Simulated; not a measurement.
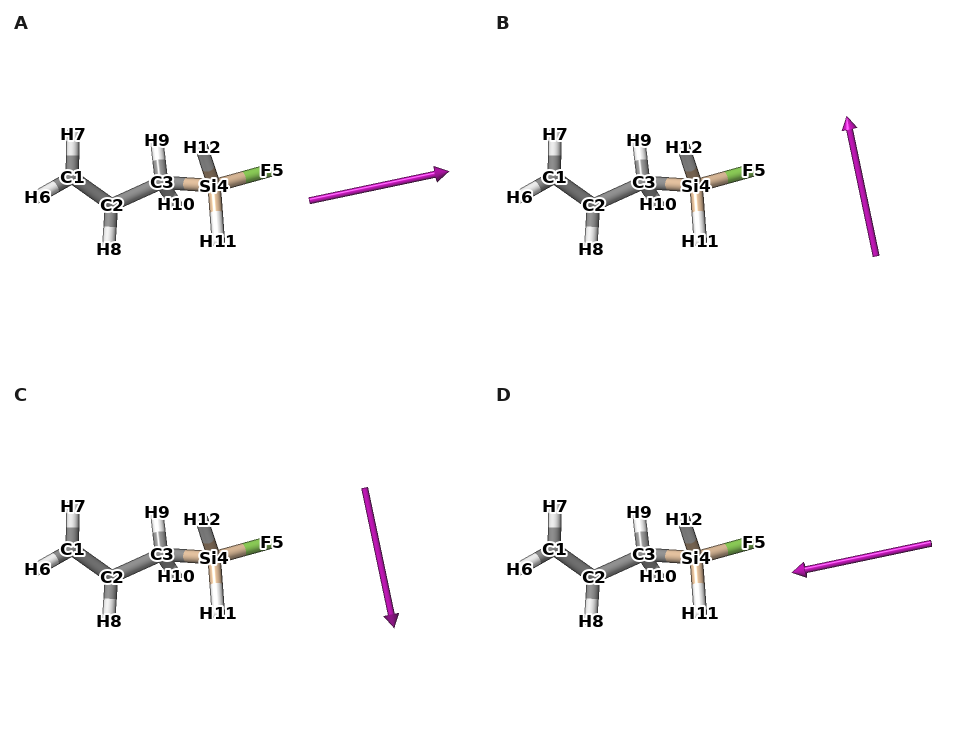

The same molecule four times, each with an arrow. The computed structure is the end point of a PBE-D4/def2-SVP optimisation. No frequency run is at hand to confirm it as a minimum. Level of theory: RKS PBE-D4/def2-SVP.

> Which arrow points along the dipole moment, from the negative to the positive end?

D. The dipole moment is 1.37 D; it points from the side of F5 to the side of H6 (the outermost atoms at the two ends).

Run time: a run of the calculation behind this (12 atoms in its input) took 26 s of wall time on 2 threads of AMD EPYC 7R13. The host was shared, and the program was a development build.
